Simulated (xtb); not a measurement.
## Run report: C6H4F2, frequency calculation (part 1 of 2)

The run: frequency calculation of C6H4F2. Method and program: GFN2-xTB (xtb 6.7.1 later snapshot).

The geometry was optimised with GFN2-xTB.

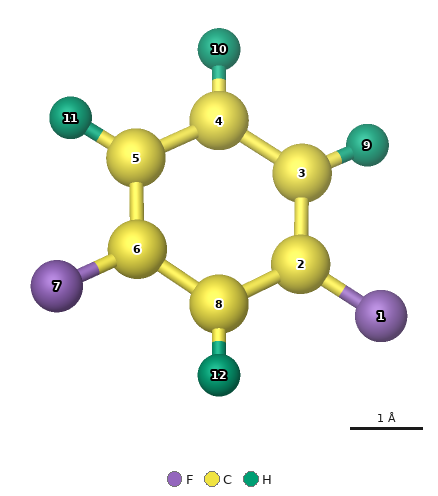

Fig. 1: The input geometry (ball-and-stick view, seen at a tilt; atoms are numbered from 1 in the order of the input).

The input (input.xyz)
```
12
C6H4F2
F      0.62653000    -1.62031100     2.06515600
C      0.32292800    -0.80919000     1.03558200
C      1.29922400     0.03092600     0.52985400
C      0.97913500     0.86272900    -0.52951500
C     -0.29390000     0.85486700    -1.07351700
C     -1.24145600    -0.00009500    -0.53881900
F     -2.48077800    -0.01333600    -1.06232300
C     -0.95955800    -0.84542100     0.51893900
H      2.28580700     0.02553200     0.96415300
H      1.72914400     1.52338900    -0.93517900
H     -0.55837400     1.49641300    -1.89840600
H     -1.70870300    -1.50549300     0.92408400
```

Run as:
```bash
xtb --hess --raman --ptb --chrg 0 -- input.xyz | tee out.txt
```

Output
```
* xtb version 6.7.1
   ID    Z sym.   atoms
    1    9 F      1, 7
    2    6 C      2-6, 8
    3    1 H      9-12

           -------------------------------------------------
          |                Calculation Setup                |
           -------------------------------------------------

          program call               : xtb --hess --raman --ptb --chrg 0 -- input.xyz
          coordinate file            : input.xyz
          omp threads                :                     1

           -------------------------------------------------
          |                 G F N 2 - x T B                 |
           -------------------------------------------------

      * Hamiltonian:
        H0-scaling (s, p, d)           1.850000    2.230000    2.230000
        zeta-weighting                 0.500000
      * Dispersion:
        s8                             2.700000
        a1                             0.520000
        a2                             5.000000
        s9                             5.000000
      * Repulsion:
        kExp                           1.500000    1.000000
        rExp                           1.000000
      * Coulomb:
        alpha                          2.000000
        third order                    shell-resolved
        anisotropic                    true
        a3                             3.000000
        a5                             4.000000
        cn-shift                       1.200000
        cn-exp                         4.000000
        max-rad                        5.000000

          ...................................................
          :                      SETUP                      :
          :.................................................:
          :  # basis functions                  36          :
          :  # atomic orbitals                  36          :
          :  # shells                           20          :
          :  # electrons                        42          :
          :  max. iterations                   250          :
          :  Hamiltonian                  GFN2-xTB          :
          :  restarted?                      false          :
          :  GBSA solvation                  false          :
          :  PC potential                    false          :
          :  electronic temp.          300.0000000     K    :
          :  accuracy                    1.0000000          :
          :  -> integral cutoff          0.2500000E+02      :
          :  -> integral neglect         0.1000000E-07      :
          :  -> SCF convergence          0.1000000E-05 Eh   :
          :  -> wf. convergence          0.1000000E-03 e    :
          :  Broyden damping             0.4000000          :
          :  net charge                          0          :
          :  unpaired electrons                  0          :
          ...................................................

 iter      E             dE          RMSdq      gap      omega  full diag
   1    -24.6034842 -0.246035E+02  0.446E+00    4.49       0.0  T
   2    -24.6319445 -0.284603E-01  0.281E+00    4.58       1.0  T
   3    -24.6352252 -0.328070E-02  0.150E+00    4.51       1.0  T
   4    -24.6418657 -0.664050E-02  0.268E-01    4.56       1.0  T
   5    -24.6419905 -0.124774E-03  0.808E-02    4.60       1.0  T
   6    -24.6420164 -0.259544E-04  0.421E-02    4.57       1.0  T
   7    -24.6420203 -0.382515E-05  0.139E-02    4.58       2.1  T
   8    -24.6420200  0.211006E-06  0.543E-03    4.58       5.3  T
   9    -24.6420205 -0.422777E-06  0.905E-04    4.58      31.9  T
  10    -24.6420205 -0.175009E-08  0.485E-04    4.58      59.5  T

   *** convergence criteria satisfied after 10 iterations ***

         #    Occupation            Energy/Eh            Energy/eV
      -------------------------------------------------------------
         1        2.0000           -0.8300734             -22.5874
       ...           ...                  ...                  ...
        15        2.0000           -0.5114550             -13.9174
        16        2.0000           -0.4866905             -13.2435
        17        2.0000           -0.4849587             -13.1964
        18        2.0000           -0.4690716             -12.7641
        19        2.0000           -0.4564449             -12.4205
        20        2.0000           -0.4343260             -11.8186
        21        2.0000           -0.4249821             -11.5644 (HOMO)
        22                         -0.2566893              -6.9849 (LUMO)
        23                         -0.2511011              -6.8328
        24                         -0.1226219              -3.3367
        25                          0.0242200               0.6591
        26                          0.0872750               2.3749
       ...                                ...                  ...
        36                          0.6397020              17.4072
      -------------------------------------------------------------
                  HL-Gap            0.1682928 Eh            4.5795 eV
             Fermi-level           -0.3408357 Eh           -9.2746 eV

 SCC (total)                   0 d,  0 h,  0 min,  0.005 sec
 SCC setup                      ...        0 min,  0.000 sec (  1.195%)
 Dispersion                     ...        0 min,  0.000 sec (  1.004%)
 classical contributions        ...        0 min,  0.000 sec (  0.150%)
 integral evaluation            ...        0 min,  0.001 sec ( 13.378%)
 iterations                     ...        0 min,  0.003 sec ( 53.405%)
 molecular gradient             ...        0 min,  0.001 sec ( 28.334%)
 printout                       ...        0 min,  0.000 sec (  2.346%)

         :::::::::::::::::::::::::::::::::::::::::::::::::::::
         ::                     SUMMARY                     ::
         :::::::::::::::::::::::::::::::::::::::::::::::::::::
         :: total energy             -24.338222110159 Eh    ::
         :: gradient norm              0.000053069369 Eh/a0 ::
         :: HOMO-LUMO gap              4.579480399333 eV    ::
         ::.................................................::
         :: SCC energy               -24.642011239902 Eh    ::
         :: -> isotropic ES            0.022977202633 Eh    ::
         :: -> anisotropic ES         -0.000968103891 Eh    ::
         :: -> anisotropic XC          0.000684925255 Eh    ::
         :: -> dispersion             -0.008460420882 Eh    ::
         :: repulsion energy           0.303789129744 Eh    ::
         :: add. restraining           0.000000000000 Eh    ::
         :: total charge              -0.000000000000 e     ::
         :::::::::::::::::::::::::::::::::::::::::::::::::::::

           -------------------------------------------------
          |                Numerical Hessian                |
           -------------------------------------------------
step length          :   0.00500
SCC accuracy         :   0.30000
Hessian scale factor :   1.00000
frozen atoms in %    :   0.00000    0
RMS gradient         :   0.00005
estimated CPU  time      0.00 min
Hessian matrix computed using GFN2-xTB.

           -------------------------------------------------
          |                      P T B                      |
           -------------------------------------------------

                              @@@ @

Calculating vibrational intensities using PTB ...
estimated CPU  time      0.06 min
... done.

writing file <hessian>, containing the non-mass-weighted Hessian matrix in atomic units (Eₕ/Bohr²).

 projected vibrational frequencies (cm⁻¹)
eigval :       -0.00    -0.00    -0.00    -0.00     0.00     0.00
eigval :      217.58   227.38   306.43   419.71   439.96   476.58
eigval :      495.61   562.88   640.22   725.21   798.70   869.66
eigval :      887.38   923.68   965.82   993.86  1103.55  1112.43
eigval :     1170.38  1238.09  1270.18  1325.28  1441.03  1465.14
eigval :     1596.45  1596.61  3101.63  3117.62  3120.81  3127.22
           -------------------------------------------------
          |                Property Printout                |
           -------------------------------------------------

    * Orbital Energies and Occupations

         #    Occupation            Energy/Eh            Energy/eV
      -------------------------------------------------------------
         1        2.0000           -0.8300757             -22.5875
       ...           ...                  ...                  ...
         9        2.0000           -0.5577351             -15.1767
        10        2.0000           -0.5526133             -15.0374
        11        2.0000           -0.5439942             -14.8028
        12        2.0000           -0.5393314             -14.6760
        13        2.0000           -0.5358971             -14.5825
        14        2.0000           -0.5134125             -13.9707
        15        2.0000           -0.5114573             -13.9175
        16        2.0000           -0.4866920             -13.2436
        17        2.0000           -0.4849603             -13.1964
        18        2.0000           -0.4690732             -12.7641
        19        2.0000           -0.4564454             -12.4205
        20        2.0000           -0.4343268             -11.8186
        21        2.0000           -0.4249827             -11.5644 (HOMO)
        22                         -0.2566895              -6.9849 (LUMO)
        23                         -0.2511004              -6.8328
        24                         -0.1226216              -3.3367
        25                          0.0242197               0.6591
        26                          0.0872751               2.3749
        27                          0.0995571               2.7091
        28                          0.1421148               3.8671
        29                          0.1602646               4.3610
        30                          0.1726212               4.6973
        31                          0.3568811               9.7112
        32                          0.3804131              10.3516
       ...                                ...                  ...
        36                          0.6397020              17.4072
      -------------------------------------------------------------
                  HL-Gap            0.1682932 Eh            4.5795 eV
             Fermi-level           -0.3408361 Eh           -9.2746 eV

     #   Z          covCN         q      C6AA      α(0)
     1   9          0.787    -0.214    11.377     3.984
     2   6          2.792     0.174    24.252     8.067
     3   6          2.916    -0.054    29.336     8.882
     4   6          2.928    -0.026    28.659     8.779
     5   6          2.916    -0.054    29.336     8.882
     6   6          2.792     0.174    24.252     8.067
     7   9          0.787    -0.214    11.377     3.984
     8   6          2.915    -0.067    29.678     8.933
     9   1          0.926     0.069     2.095     2.263
    10   1          0.926     0.060     2.204     2.322
    11   1          0.926     0.069     2.095     2.263
    12   1          0.926     0.083     1.951     2.184

 Mol. C6AA /au·bohr⁶  :       1916.547354
 Mol. C8AA /au·bohr⁸  :      46804.960527
 Mol. α(0) /au        :         68.611529

Wiberg/Mayer (AO) data.
largest (>0.10) Wiberg bond orders for each atom

 ---------------------------------------------------------------------------
     #   Z sym  total        # sym  WBO       # sym  WBO       # sym  WBO
 ---------------------------------------------------------------------------
     1   9      1.104 --     2      0.969
     2   6      3.892 --     8      1.397     3      1.395     1      0.969
     3   6      3.988 --     4      1.441     2      1.395     9      0.966
     4   6      3.990 --     5      1.441     3      1.441    10      0.969
                             8      0.110
     5   6      3.988 --     4      1.441     6      1.395    11      0.966
     6   6      3.892 --     8      1.397     5      1.395     7      0.969
     7   9      1.104 --     6      0.969
     8   6      3.986 --     6      1.397     2      1.397    12      0.962
                             4      0.110
     9   1      0.995 --     3      0.966
    10   1      0.996 --     4      0.969
    11   1      0.995 --     5      0.966
    12   1      0.993 --     8      0.962
```

The xtb run behind this (12 atoms in its input) took 4 s (wall time) on one thread of Arm Neoverse V2. The host was shared, so the time is rough.
